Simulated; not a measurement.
# FeBr3: a trial structure relaxed, part 2 of 3

Where does FeBr3 go from the start given, TiAl3 (D0_22) type (I4/mmm, No. 139)?

DFT PBE, scalar-relativistic, plane waves, PAW.

**3. Rough relaxation on the coarse mesh**

input.yaml reads:

```yaml
crystal:
  lattice:
    - [-2.3454315159, 2.3454315159, 5.2391457239]
    - [2.3454315159, -2.3454315159, 5.2391457239]
    - [2.3454315159, 2.3454315159, -5.2391457239]
  atoms:
    - { symbol: Fe, position: [0.0, 0.0, 0.0], spin: 3.95 }
    - { symbol: Br, position: [0.5, 0.5, 0.0], spin: 0.21 }
    - { symbol: Br, position: [0.25, 0.75, 0.5], spin: 0.4 }
    - { symbol: Br, position: [0.75, 0.25, 0.5], spin: 0.4 }
basis:
  ecutwfc: 420
kpoints:
  mp_grid: { grid: [6, 6, 6] }
hamiltonian:
  xc: pbe
scf:
  occupations: { method: gaussian, width: 0.1 }
  lower_state_search: "off"
output:
  forces: true
  stress: true
  eigenvalues: true
  populations: true
magnetization:
  spin_polarized: true
relax:
  adjacent_minimum: "off"
  f_tol: 0.04
  max_steps: 70
  cell: { stress_tol: 0.4 }
```

The run is started by

```console
> dft run input.yaml --threads 1 --pin off --max-ram 2560MiB --backend cpu --events-out ev --progress --plain --runs-dir out
```

Log:

```text
Warning: RAYON_NUM_THREADS=1 ignored (pool sized by the plan → 1); use --threads N
Engine: dft, aarch64-unknown-linux-gnu
Pseudopotentials: kind: paw
Pseudopotential: Fe, paw, valence charge 16, recommended cutoff 420 eV (normal), Fe.paw
Pseudopotential: Br, paw, valence charge 7, recommended cutoff 420 eV (normal), Br.paw
Functional definition: PBE
  parameter kappa = 0.804
  parameter beta = 0.06672455060314922
  exchange = pbe_x(kappa = kappa, mu = beta*pi^2/3)
  correlation = pbe_c(beta = beta)
Crystal: 4 atoms, lattice volume = 115.283 Å³
Basis set: ecut = 420 eV, 2273 PW (Γ), exchange–correlation on 90×90×90 points (8 copies of the dense FFT grid, shifted against one another)
Bands: 26, of which v1, the nominal top of the filled ones, is band 19 counted from 1 (18 counted from 0)
Symmetry: 16 space group operations
Space group: I4/mmm (ITA 139), of the structure as read, at distance tolerance 4.9e-5 Å
Magnetic group: BNS 139.531 (UNI 1191), of the structure as read, at distance tolerance 4.9e-5 Å
k-points: 30 of 216
Non-local potential: Fe, projectors of the file, l = 0: 3, l = 1: 2, l = 2: 3, l = 3: 1
Non-local potential: Br, projectors of the file, l = 0: 2, l = 1: 2, l = 2: 2
PAW form: soft (Blöchl's): semilocal exchange-correlation on the pseudo side does not see the compensation charge
PAW one-centre angular grid: Fe, 590 points (default); XC on 64 Gauss nodes
PAW one-centre angular grid: Br, 110 points (default); XC on 64 Gauss nodes
Initial density: superposition of atomic densities (chi_scale 0.1, normalization cell, long waves kept (reshape's long-wave potential 0.03 eV rms))
Starting moments: Σ|m| = 4.96 μB on 4 of 4 sites
Initial wavefunctions: pseudopotential atomic-orbital guess
Functional: x = pbe(κ = 0.804, μ = 0.2195149727645171), c = pbe(β = 0.06672455060314922)
SCF iter   1: F=—  HF=-12834.975259 eV  |F-HF|=—  |Δ(HF+E_count)|=         —  Δρ=2.85e-1 (↑4.05e-2 ↓2.85e-1)  dr2=1.47e2  dr2_m=1.85e1  M=0.918 μB ∫|m|=1.058 μB  β_m=0.30  ethr=3.10e-3  ⟨swp⟩=6.5  Hψ=7001  notcnv=0
preconditioner: auto → Kerker (q_TF=auto, 2.258 Å⁻¹)  [metal: Δε(μ)=0.007 eV  Ē_g=8.844 eV  σ=0.100 eV  W_gap=0.04  n_scr=30 (ndim 8)  ℏωp=18.6 eV  f_vac=0.000  D(μ)=5.58/eV (n_scr^D=44)]
spin=Collinear: Kerker preconditioning applied to the charge; magnetization (m = ρ↑ − ρ↓) channel mixes plain (no charge-response kernel on spin).
SCF iter   2: F=—  HF=-12839.574354 eV  |F-HF|=—  |Δ(HF+E_count)|=    4.60e0  Δρ=1.58e-1 (↑1.58e-1 ↓1.53e-1)  dr2=1.08e2  dr2_m=2.90e-1  M=3.744 μB ∫|m|=3.744 μB  β_m=0.30  ethr=3.10e-3  ⟨swp⟩=4.0  Hψ=4338  notcnv=0  defer=94
SCF iter   3: F=—  HF=-12828.720195 eV  |F-HF|=—  |Δ(HF+E_count)|=    1.09e1  Δρ=1.26e-1 (↑1.93e-2 ↓1.26e-1)  dr2=2.20e1  dr2_m=4.69e0  M=5.009 μB ∫|m|=5.014 μB  β_m=0.30  ethr=3.10e-3  ⟨swp⟩=3.8  Hψ=4127  notcnv=0  defer=108
SCF iter   4: F=—  HF=-12827.797364 eV  |F-HF|=—  |Δ(HF+E_count)|=   9.23e-1  Δρ=9.45e-2 (↑1.36e-2 ↓9.45e-2)  dr2=1.49e1  dr2_m=2.41e0  M=5.009 μB ∫|m|=5.012 μB  β_m=0.30  ethr=3.10e-3  ⟨swp⟩=2.5  Hψ=2753  notcnv=0  defer=134
SCF iter   5: F=—  HF=-12827.750559 eV  |F-HF|=—  |Δ(HF+E_count)|=   4.68e-2  Δρ=1.25e-1 (↑1.77e-2 ↓1.25e-1)  dr2=3.02e1  dr2_m=3.78e0  M=2.581 μB ∫|m|=2.584 μB  β_m=0.30  ethr=3.10e-3  ⟨swp⟩=3.0  Hψ=2918  notcnv=0  defer=133
SCF iter   6: F=—  HF=-12827.737288 eV  |F-HF|=—  |Δ(HF+E_count)|=   1.33e-2  Δρ=1.17e-1 (↑2.99e-2 ↓1.17e-1)  dr2=3.48e1  dr2_m=2.21e0  M=2.414 μB ∫|m|=2.424 μB  β_m=0.30  ethr=3.10e-3  ⟨swp⟩=2.5  Hψ=2326  notcnv=0  defer=66
SCF iter   7: F=—  HF=-12827.059288 eV  |F-HF|=—  |Δ(HF+E_count)|=   6.78e-1  Δρ=6.16e-2 (↑3.15e-2 ↓6.16e-2)  dr2=1.64e0  dr2_m=2.27e0  M=4.549 μB ∫|m|=4.552 μB  β_m=0.30  ethr=3.10e-3  ⟨swp⟩=2.5  Hψ=2297  notcnv=0  defer=66
SCF iter   8: F=—  HF=-12827.275812 eV  |F-HF|=—  |Δ(HF+E_count)|=   2.17e-1  Δρ=6.93e-2 (↑1.91e-2 ↓6.93e-2)  dr2=4.85e0  dr2_m=2.00e0  M=4.785 μB ∫|m|=4.789 μB  β_m=0.30  ethr=3.10e-3  ⟨swp⟩=1.5  Hψ=2084  notcnv=0  defer=58
SCF iter   9: F=—  HF=-12827.284254 eV  |F-HF|=—  |Δ(HF+E_count)|=   8.44e-3  Δρ=4.69e-2 (↑9.06e-3 ↓4.69e-2)  dr2=2.84e0  dr2_m=7.75e-1  M=4.699 μB ∫|m|=4.703 μB  β_m=0.30  ethr=3.10e-3  ⟨swp⟩=1.0  Hψ=1502  notcnv=0  defer=58
SCF iter  10: F=—  HF=-12828.466589 eV  |F-HF|=—  |Δ(HF+E_count)|=    1.18e0  Δρ=1.71e-1 (↑2.34e-2 ↓1.71e-1)  dr2=5.73e1  dr2_m=6.83e0  M=1.939 μB ∫|m|=1.968 μB  β_m=0.30  ethr=3.10e-3  ⟨swp⟩=2.6  Hψ=2698  notcnv=0  defer=57
SCF iter  11: F=—  HF=-12827.139015 eV  |F-HF|=—  |Δ(HF+E_count)|=    1.33e0  Δρ=2.78e-2 (↑2.78e-2 ↓1.24e-2)  dr2=1.40e0  dr2_m=2.77e-1  M=3.881 μB ∫|m|=3.889 μB  β_m=1.00  ethr=3.10e-3  ⟨swp⟩=2.6  Hψ=2602  notcnv=0  defer=70
SCF iter  12: F=—  HF=-12827.203508 eV  |F-HF|=—  |Δ(HF+E_count)|=   6.45e-2  Δρ=1.76e-2 (↑1.52e-2 ↓1.76e-2)  dr2=1.77e-1  dr2_m=1.96e-1  M=4.206 μB ∫|m|=4.216 μB  β_m=0.30  ethr=3.10e-3  ⟨swp⟩=1.5  Hψ=1882  notcnv=0  defer=69
SCF iter  13: F=—  HF=-12827.269720 eV  |F-HF|=—  |Δ(HF+E_count)|=   6.62e-2  Δρ=1.28e-2 (↑1.28e-2 ↓1.24e-2)  dr2=6.01e-1  dr2_m=3.78e-2  M=4.082 μB ∫|m|=4.093 μB  β_m=0.30  ethr=4.78e-4  ⟨swp⟩=1.9  Hψ=1560  notcnv=0  defer=70
SCF iter  14: F=—  HF=-12827.320664 eV  |F-HF|=—  |Δ(HF+E_count)|=   5.09e-2  Δρ=1.95e-2 (↑1.37e-2 ↓1.95e-2)  dr2=1.75e0  dr2_m=1.28e-2  M=3.914 μB ∫|m|=3.927 μB  β_m=0.30  ethr=4.78e-4  ⟨swp⟩=1.4  Hψ=1763  notcnv=0  defer=68
Mixer restart at iter 14: flushing history
spin-set hold released at iteration 14 (site moments contracting): the magnetisation degrees of freedom join the quasi-Newton model from the next iteration; the mixer history was flushed
SCF iter  15: F=—  HF=-12827.698215 eV  |F-HF|=—  |Δ(HF+E_count)|=   3.78e-1  Δρ=8.54e-2 (↑1.00e-2 ↓8.54e-2)  dr2=1.11e1  dr2_m=2.04e0  M=4.975 μB ∫|m|=4.984 μB  β_m=0.11  ethr=4.78e-4  ⟨swp⟩=3.0  Hψ=3393  notcnv=0  defer=64  recentre
SCF iter  16: F=—  HF=-12827.287539 eV  |F-HF|=—  |Δ(HF+E_count)|=   4.11e-1  Δρ=1.15e-2 (↑1.06e-2 ↓1.15e-2)  dr2=1.78e-1  dr2_m=6.72e-2  M=4.204 μB ∫|m|=4.214 μB  β_m=0.23  ethr=4.78e-4  ⟨swp⟩=2.6  Hψ=3380  notcnv=0  defer=104
SCF iter  17: F=—  HF=-12827.292683 eV  |F-HF|=—  |Δ(HF+E_count)|=   5.14e-3  Δρ=1.73e-2 (↑8.16e-3 ↓1.73e-2)  dr2=1.26e-1  dr2_m=1.45e-1  M=4.396 μB ∫|m|=4.405 μB  β_m=0.29  ethr=4.78e-4  ⟨swp⟩=1.5  Hψ=1644  notcnv=0  defer=104
SCF iter  18: F=—  HF=-12827.304778 eV  |F-HF|=—  |Δ(HF+E_count)|=   1.21e-2  Δρ=1.39e-2 (↑4.90e-3 ↓1.39e-2)  dr2=1.39e-1  dr2_m=8.43e-2  M=4.498 μB ∫|m|=4.508 μB  β_m=0.49  ethr=3.42e-4  ⟨swp⟩=1.5  Hψ=1509  notcnv=0  defer=104
SCF iter  19: F=—  HF=-12827.314292 eV  |F-HF|=—  |Δ(HF+E_count)|=   9.51e-3  Δρ=9.45e-3 (↑4.47e-4 ↓9.45e-3)  dr2=9.47e-2  dr2_m=2.26e-2  M=4.515 μB ∫|m|=4.528 μB  β_m=0.74  ethr=3.42e-4  ⟨swp⟩=2.0  Hψ=2223  notcnv=0  defer=105
SCF iter  20: F=—  HF=-12827.317434 eV  |F-HF|=—  |Δ(HF+E_count)|=   3.14e-3  Δρ=1.05e-2 (↑6.43e-4 ↓1.05e-2)  dr2=1.19e-1  dr2_m=2.93e-2  M=4.527 μB ∫|m|=4.540 μB  β_m=0.87  ethr=2.56e-4  ⟨swp⟩=1.1  Hψ=1696  notcnv=0  defer=92
SCF iter  21: F=—  HF=-12827.330915 eV  |F-HF|=—  |Δ(HF+E_count)|=   1.35e-2  Δρ=1.73e-2 (↑1.60e-3 ↓1.73e-2)  dr2=4.06e-1  dr2_m=7.32e-2  M=4.526 μB ∫|m|=4.541 μB  β_m=0.25  ethr=2.56e-4  ⟨swp⟩=1.5  Hψ=1634  notcnv=0  defer=92  recentre
SCF iter  22: F=—  HF=-12827.320123 eV  |F-HF|=—  |Δ(HF+E_count)|=   1.08e-2  Δρ=8.18e-3 (↑3.83e-4 ↓8.18e-3)  dr2=4.59e-2  dr2_m=1.79e-2  M=4.569 μB ∫|m|=4.582 μB  β_m=0.35  ethr=2.56e-4  ⟨swp⟩=1.5  Hψ=1703  notcnv=0  defer=92
SCF iter  23: F=—  HF=-12827.319775 eV  |F-HF|=—  |Δ(HF+E_count)|=   3.48e-4  Δρ=2.80e-3 (↑9.30e-4 ↓2.80e-3)  dr2=4.04e-3  dr2_m=2.49e-3  M=4.541 μB ∫|m|=4.552 μB  β_m=0.68  ethr=1.24e-4  ⟨swp⟩=1.5  Hψ=1878  notcnv=0  defer=92
SCF iter  24: F=—  HF=-12827.319428 eV  |F-HF|=—  |Δ(HF+E_count)|=   3.48e-4  Δρ=8.29e-4 (↑6.70e-4 ↓8.29e-4)  dr2=6.19e-4  dr2_m=4.08e-4  M=4.503 μB ∫|m|=4.514 μB  β_m=0.76  ethr=1.09e-5  ⟨swp⟩=1.7  Hψ=1945  notcnv=0  defer=92
SCF iter  25: F=—  HF=-12827.319982 eV  |F-HF|=—  |Δ(HF+E_count)|=   5.54e-4  Δρ=2.25e-3 (↑4.19e-4 ↓2.25e-3)  dr2=6.19e-3  dr2_m=1.39e-3  M=4.540 μB ∫|m|=4.552 μB  β_m=0.92  ethr=1.67e-6  ⟨swp⟩=2.0  Hψ=2787  notcnv=0  defer=92  recentre
SCF iter  26: F=—  HF=-12827.320598 eV  |F-HF|=—  |Δ(HF+E_count)|=   6.16e-4  Δρ=4.54e-4 (↑3.44e-4 ↓4.54e-4)  dr2=2.49e-4  dr2_m=1.16e-4  M=4.540 μB ∫|m|=4.552 μB  β_m=0.96  ethr=1.67e-6  ⟨swp⟩=2.0  Hψ=2755  notcnv=0  defer=92
SCF iter  27: F=—  HF=-12827.320846 eV  |F-HF|=—  |Δ(HF+E_count)|=   2.47e-4  Δρ=1.12e-3 (↑1.02e-4 ↓1.12e-3)  dr2=2.17e-3  dr2_m=2.89e-4  M=4.560 μB ∫|m|=4.572 μB  β_m=0.98  ethr=6.74e-7  ⟨swp⟩=2.0  Hψ=2483  notcnv=0  defer=92  recentre
SCF iter  28: F=—  HF=-12827.320818 eV  |F-HF|=—  |Δ(HF+E_count)|=   2.80e-5  Δρ=7.00e-5 (↑4.63e-5 ↓7.00e-5)  dr2=8.71e-6  dr2_m=2.34e-6  M=4.580 μB ∫|m|=4.593 μB  β_m=0.92  ethr=6.74e-7  ⟨swp⟩=2.4  Hψ=2385  notcnv=0  defer=92
SCF iter  29: F=—  HF=-12827.320807 eV  |F-HF|=—  |Δ(HF+E_count)|=   1.10e-5  Δρ=2.37e-4 (↑3.75e-5 ↓2.37e-4)  dr2=1.05e-4  dr2_m=1.27e-5  M=4.584 μB ∫|m|=4.597 μB  β_m=0.92  ethr=2.35e-8  ⟨swp⟩=2.0  Hψ=2421  notcnv=0  defer=92
SCF iter  30: F=—  HF=-12827.320804 eV  |F-HF|=—  |Δ(HF+E_count)|=   2.42e-6  Δρ=3.14e-5 (↑5.88e-6 ↓3.14e-5)  dr2=2.04e-6  dr2_m=2.10e-7  M=4.584 μB ∫|m|=4.596 μB  β_m=0.92  ethr=2.35e-8  ⟨swp⟩=1.8  Hψ=1492  notcnv=0  defer=92
SCF iter  31: F=—  HF=-12827.320804 eV  |F-HF|=—  |Δ(HF+E_count)|=   1.53e-8  Δρ=2.05e-5 (↑2.11e-6 ↓2.05e-5)  dr2=7.25e-7  dr2_m=9.47e-8  M=4.583 μB ∫|m|=4.596 μB  β_m=0.96  ethr=5.51e-9  ⟨swp⟩=1.0  Hψ=1435  notcnv=0  defer=92
iter 32 did not close the SCF: its close was put off until two iterations running show no level that it waits for move by more than its bar (scf_convergence_deferred on its scf_iter line)
SCF iter  32: F=-12827.320804 eV  HF=-12827.320804 eV  |F-HF|=7.47e-8  |Δ(HF+E_count)|=   4.10e-9  Δρ=6.66e-6 (↑1.09e-6 ↓6.66e-6)  dr2=8.29e-8  dr2_m=9.66e-9  M=4.583 μB ∫|m|=4.596 μB  β_m=0.98  ethr=2.70e-10  ⟨swp⟩=9.4  Hψ=7267  notcnv=0
iter 33 did not close the SCF: its close was put off until two iterations running show no level that it waits for move by more than its bar (scf_convergence_deferred on its scf_iter line)
SCF iter  33: F=-12827.320804 eV  HF=-12827.320804 eV  |F-HF|=3.46e-9  |Δ(HF+E_count)|=  8.06e-10  Δρ=1.31e-6 (↑2.67e-7 ↓1.31e-6)  dr2=4.04e-9  dr2_m=3.60e-10  M=4.583 μB ∫|m|=4.596 μB  β_m=0.99  ethr=2.24e-10  ⟨swp⟩=2.0  Hψ=4323  notcnv=0
SCF iter  34: F=-12827.320804 eV  HF=-12827.320804 eV  |F-HF|=5.46e-11  |Δ(HF+E_count)|=  5.46e-12  Δρ=1.59e-7 (↑6.87e-8 ↓1.59e-7)  dr2=1.08e-10  dr2_m=3.95e-12  M=4.583 μB ∫|m|=4.596 μB  ethr=1.09e-11  ⟨swp⟩=1.0  Hψ=3224  notcnv=0
SCF 1 converged in 34 iterations: F = -12827.320804 eV  dr2 = 1.08e-10
relax step   1: F+E_penalty+E_count = -12827.32080416 eV  Δ(F+E_penalty+E_count) = +0.000e0 eV  max|allowed force component| = 8.674e-18 eV/Å  Δτ_max = 0.0000 Å  P = -4.132 GPa  Ω = 115.283 Å³  (34 SCF iters, dr2 threshold 1.00e-7 eV, accepted)
[... from here on, the SCF cycles and remarks between the steps are left out, and one step in 2 is shown ...]
relax step   2: F+E_penalty+E_count = -12827.63051078 eV  Δ(F+E_penalty+E_count) = -3.097e-1 eV  max|allowed force component| = 2.776e-17 eV/Å  Δτ_max = 0.0000 Å  P = -2.039 GPa  Ω = 103.328 Å³  energy of the carried Pulay correction = +1.743e-3 eV  (16 SCF iters, dr2 threshold 4.00e-7 eV, accepted)
relax step   4: F+E_penalty+E_count = -12828.02348348 eV  Δ(F+E_penalty+E_count) = -1.758e-1 eV  max|allowed force component| = 2.776e-17 eV/Å  Δτ_max = 0.0000 Å  P = +1.887 GPa  Ω = 94.742 Å³  energy of the carried Pulay correction = +3.120e-3 eV  (14 SCF iters, dr2 threshold 4.00e-7 eV, accepted)
relax step   6: F+E_penalty+E_count = -12828.26036287 eV  Δ(F+E_penalty+E_count) = -9.283e-2 eV  max|allowed force component| = 6.072e-18 eV/Å  Δτ_max = 0.0000 Å  P = +1.128 GPa  Ω = 99.033 Å³  energy of the carried Pulay correction = +2.422e-3 eV  (10 SCF iters, dr2 threshold 4.00e-7 eV, accepted)
relax step   8: F+E_penalty+E_count = -12828.33076100 eV  Δ(F+E_penalty+E_count) = -3.862e-2 eV  max|allowed force component| = 8.674e-18 eV/Å  Δτ_max = 0.0000 Å  P = +0.560 GPa  Ω = 102.822 Å³  stress off target by 1.90e0 GPa  SCF on the basis re-selected at this cell (its energy is not comparable with the rows above)  (10 SCF iters)
relax step  10: F+E_penalty+E_count = -12828.38395830 eV  Δ(F+E_penalty+E_count) = -2.025e-2 eV  max|allowed force component| = 7.806e-18 eV/Å  Δτ_max = 0.0000 Å  P = +0.382 GPa  Ω = 108.286 Å³  energy of the carried Pulay correction = -7.553e-4 eV  (11 SCF iters, dr2 threshold 4.00e-7 eV, accepted)
relax step  12: F+E_penalty+E_count = -12828.39316759 eV  Δ(F+E_penalty+E_count) = -5.771e-3 eV  max|allowed force component| = 5.421e-18 eV/Å  Δτ_max = 0.0000 Å  P = -0.035 GPa  Ω = 112.568 Å³  stress off target by 8.31e-2 GPa  SCF on the basis re-selected at this cell (its energy is not comparable with the rows above)  (10 SCF iters)
[... 1 line left out ...]
SCF converged after 10 iterations
Magnetization: 3.4445 μB (20.2222 up, 16.7778 down)
Absolute magnetization: 3.4580 μB (∫|ρ↑−ρ↓|, with the PAW one-centre terms)
Spin contamination: 0.0475 ħ² per cell (⟨S²⟩ above its minimum at these occupations)
Per-site moments (μB) at R_I (Å): [(3.1944228917153477, 1.1637108612042038), (0.034155347070871846, 1.1637108612042038), (0.019226423879977295, 1.1637108612042033), (0.019226423879977195, 1.1637108612042033)]
Free energy (F): -12828.393168 eV
Harris-Foulkes:  -12828.393168 eV  (|F-HF|=6.24e-10)
Internal energy: -12828.363185 eV  (E = F + TS)
E sigma→0 (E₀):  -12828.378176 eV
Entropy (-TS):   -0.029982 eV (-7.496 meV/atom)
Fermi energy:    5.228152 eV
--- Per-component energies (eV) ---
  E_band       = -462.470996
  E_kinetic    = 738.909947
  E_local      = -4287.127812  (includes V_loc(G=0)·N_el)
  E_nonlocal   = 446.946798
  E_hartree    = 1719.500145
  E_xc         = -901.932064
  E_vxc        = -450.146037  (∫ρ·V_xc dr)
  E_paw        = -8116.904625  (= ΣΔE_a)
  E_vpaw       = -350.057116  (= ΣTr[D̂ρ^β])
  E_aug_tail   = 0.000902  (compensation charges beyond the density's cutoff)
  E_ewald      = -2427.756476
  E_smearing   = -0.029982  (= −TS)
  E_closure    = 0.000000  (closes the sum)
  Σ components = -12828.393168   (vs F -12828.393168, Δ=0.00e0)
--- Forces (eV/Å), atoms counted from 1 ---
  atom   1  Fe     0.00000000     0.00000000     0.00000000
  atom   2  Br    -0.00000000     0.00000000    -0.00000000
  atom   3  Br    -0.00000000     0.00000000     0.00000000
  atom   4  Br     0.00000000     0.00000000     0.00000000
  max |Σ_I F_I| component: 1.30e-17 eV/Å
--- Stress (GPa, compression-positive) ---
       -0.083119       0.000000       0.000000
        0.000000      -0.083119       0.000000
        0.000000      -0.000000       0.060255
  P = ⅓ Tr σ = -0.0353 GPa (-0.353 kbar)
--- Band table (eV; the first three rows and the last of 60) ---
  k-point 0 ↑: bands = ["-83.4611", "-49.6485", "-49.6485", "-49.4254", "-11.4284", "-10.7945", "-8.1686", "0.1735", "0.4290", "0.4290", "1.4719", "1.4719", "2.1403", "2.3545", "2.3545", "2.4293", "2.5265", "3.2404", "4.0889", "4.4868", "5.8783", "5.8783", "9.6233", "11.1951", "11.2434", "11.6535"]
  k-point 1 ↑: bands = ["-83.4611", "-49.6487", "-49.6487", "-49.4253", "-11.1082", "-10.6921", "-8.6680", "-0.0593", "0.2545", "0.4823", "0.8982", "1.7654", "2.1949", "2.3367", "2.5205", "2.7722", "2.9166", "3.2599", "3.5652", "3.6884", "6.1103", "6.2572", "9.7665", "10.7211", "11.7663", "11.7843"]
[... 1 line left out ...]
  k-point 29 ↓: bands = ["-79.9598", "-46.1667", "-46.1667", "-46.0798", "-11.3870", "-10.7784", "-8.1481", "0.4334", "0.4334", "0.8140", "1.4875", "1.5772", "1.5772", "4.0765", "4.4231", "5.0216", "5.6660", "5.8757", "5.8913", "5.8913", "6.1325", "6.1325", "9.5233", "10.1759", "11.8467", "13.2864"]
--- Relaxed structure (10 steps of the walk, 10 accepted, 2 SCFs on fresh bases) ---
  F+E_penalty+E_count = -12828.39316759 eV   max|allowed force component| = 5.421e-18 eV/Å   (the final SCF, on the basis selected at the relaxed cell)
  cell:  # Å, volume = 112.5679 Å³
    - [-1.9948311304192232, 1.9948311304192232, 7.072002038345926]
    - [1.9948311304192232, -1.9948311304192232, 7.072002038345926]
    - [1.9948311304192232, 1.9948311304192232, -7.072002038345926]
  atoms:
    - { symbol: Fe, position: [-2.2353303080691048e-35, -2.4239342631020305e-34, -2.7264446755843325e-34] }
    - { symbol: Br, position: [0.49999999999999994, 0.49999999999999994, -4.669454965253409e-34] }
    - { symbol: Br, position: [0.24999999999999992, 0.7500000000000001, 0.5000000000000001] }
    - { symbol: Br, position: [0.7500000000000001, 0.24999999999999992, 0.5000000000000001] }
--- Löwdin populations: 4 sites ---
  site symbol       q [e]    m [muB]
     0     Fe     15.2198     3.3451
     1     Br      7.4397     0.0560
     2     Br      7.0871     0.0218
     3     Br      7.0871     0.0218
  spilling = 0.004494 (of n_electrons = 37.000000)
```

It took 3.4 min on 1 thread of Arm Neoverse V2, shared host; peak memory 0.54 GiB.

The steps of the relaxation:

| step | energy from step 1 (eV/cell) | largest force component (eV/Å) | pressure (GPa) | volume (Å³) |
| --- | --- | --- | --- | --- |
| 1 | 0.0000 | 0.0000 | -4.13 | 115.28 |
| 2 | -0.3097 | 0.0000 | -2.04 | 103.33 |
| 3 | -0.5268 | 0.0000 | 1.08 | 95.46 |
| 4 | -0.7027 | 0.0000 | 1.89 | 94.74 |
| 5 | -0.8467 | 0.0000 | 1.74 | 96.28 |
| 6 | -0.9396 | 0.0000 | 1.13 | 99.03 |
| 7 | -0.9713 | 0.0000 | -0.02 | 102.82 |
| 8 | -1.0100 | 0.0000 | 0.56 | 102.82 |
| 9 | -1.0429 | 0.0000 | 0.28 | 105.69 |
| 10 | -1.0632 | 0.0000 | 0.38 | 108.29 |
| 11 | -1.0666 | 0.0000 | -0.14 | 112.57 |
| 12 | -1.0724 | 0.0000 | -0.04 | 112.57 |

Step 1 is the start. Steps 8, 12 each repeat the geometry before them on a plane-wave basis chosen anew, so the energy can jump there without any move.

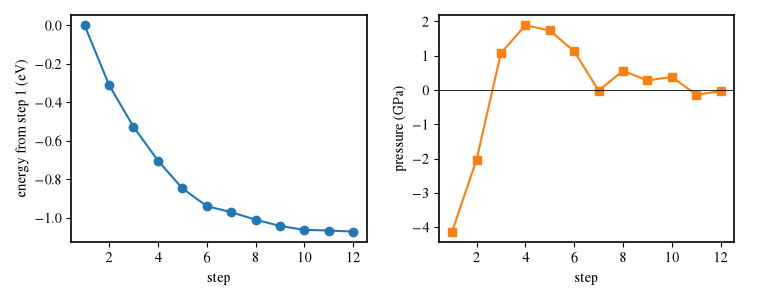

Energy and pressure along the relaxation.

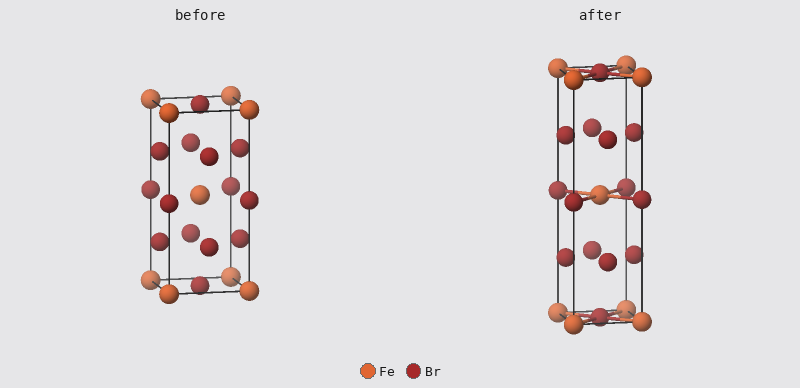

Before and after, at one scale.

Lengths and angles in the start's conventional setting:

|  | before | after | change |
| --- | --- | --- | --- |
| a (Å) | 4.691 | 3.990 | -14.9 % |
| b (Å) | 4.691 | 3.990 | -14.9 % |
| c (Å) | 10.478 | 14.144 | +35.0 % |
| volume (Å³/atom) | 28.82 | 28.14 | -2.4 % |
| shortest distance (Å) | 3.317 | 2.821 | -14.9 % |
| space group (0.01 Å) | I4/mmm | I4/mmm | same |

Forces and stress were held to the start's 16 operations: a distortion of lower symmetry was not tested.

By site:

```csv
atom,moment in the atom's sphere (μB),Löwdin electrons
Fe1,3.19,15.22
Br2,0.03,7.44
Br3,0.02,7.09
Br4,0.02,7.09
```

The Löwdin counts miss 0.17 of the 37 electrons, which the atomic orbitals do not span, so they are no charges.

(Continued in part 3 of 3.)
